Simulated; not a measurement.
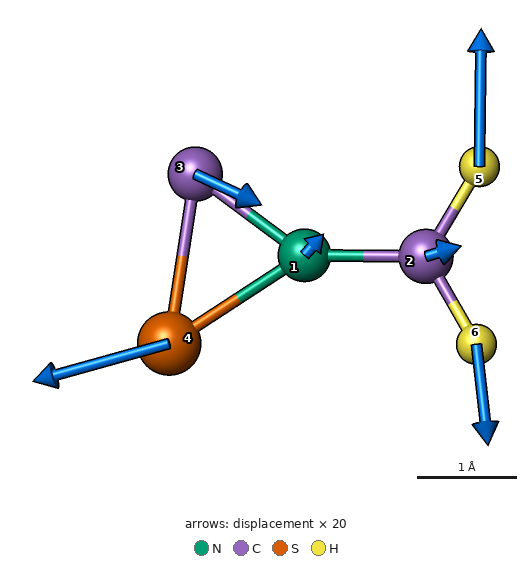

This is a relaxation of C2H2NS (charge +1). The starting structure is drawn; blue arrows show the displacements, 20 times their true length. The two geometries are superimposed by the best rigid fit.

A ball-and-stick model, seen at a tilt.



These are results of an electronic-structure code, RKS PBE-D4/def2-SVP, not measurements. (force threshold 0.03 eV/Å; at most 250 steps)

Question: What did the optimiser do to the structure, and how much energy did it gain?

Answer: S4 moves most after the best rigid fit: 0.074 Å. Largest moves by element: S 0.074 Å, H 0.071 Å, C 0.039 Å, N 0.015 Å. Among the contacts that change: N1–S4 1.660 → 1.745 Å, C2–H5 1.060 → 1.108 Å, C2–H6 1.060 → 1.104 Å, N1–C3 1.442 → 1.405 Å. Bond angles that change, for instance: H5–C2–H6 117.9° → 122.6°, N1–C3–S4 61.9° → 65.7°, N1–C2–H5 119.6° → 116.7°. After 5 geometry steps the energy has fallen by 0.181 eV. Largest force component: 1.6 eV/Å at the start, 0.023 eV/Å at the end. Cost: 7 s on 2 threads of Arm Neoverse V1, with other jobs on the host.
